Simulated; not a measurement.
# Work function of Al(100) under Mg

PBE in the unnamed code; the work function is that of the covered face.

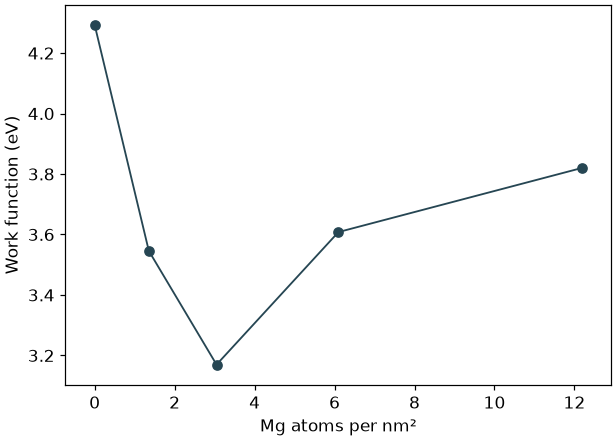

The clean face has 4.29 eV. With Mg the work function falls to 3.17 eV at 3.0 per nm², and then rises again to 3.82 eV. The change per atom is largest for the thinnest layers; as the atoms come closer their dipoles weaken each other. Mg was placed in hollows in every run. Whether layers this dense form on the real surface, or with other sites, isn't tested.

| Mg per nm² | work function (eV) |
| --- | --- |
| 0.00 | 4.29 |
| 1.35 | 3.55 |
| 3.05 | 3.17 |
| 6.10 | 3.61 |
| 12.19 | 3.82 |

Unless a measurement is named, the values are calculated.

Wall times in the study that this comes from, which may hold more runs than are used here (unnamed code, PBE, cutoff 420 eV), all on 2 threads of Arm Neoverse V1, shared host:

| run | formula | atoms | k-mesh | wall time |
| --- | --- | --- | --- | --- |
| relaxation of atoms | Al | 4 | 12×12×1 | 6.2 s |
| relaxation of atoms | MgAl36 | 37 | 4×4×1 | 2.9 min |
| relaxation of atoms and DOS | MgAl16 | 17 | 6×6×1 | 71 s |
| relaxation of atoms and DOS | MgAl8 | 18 | 6×6×1 | 81 s |
| relaxation of atoms | MgAl4 | 5 | 12×12×1 | 19 s |
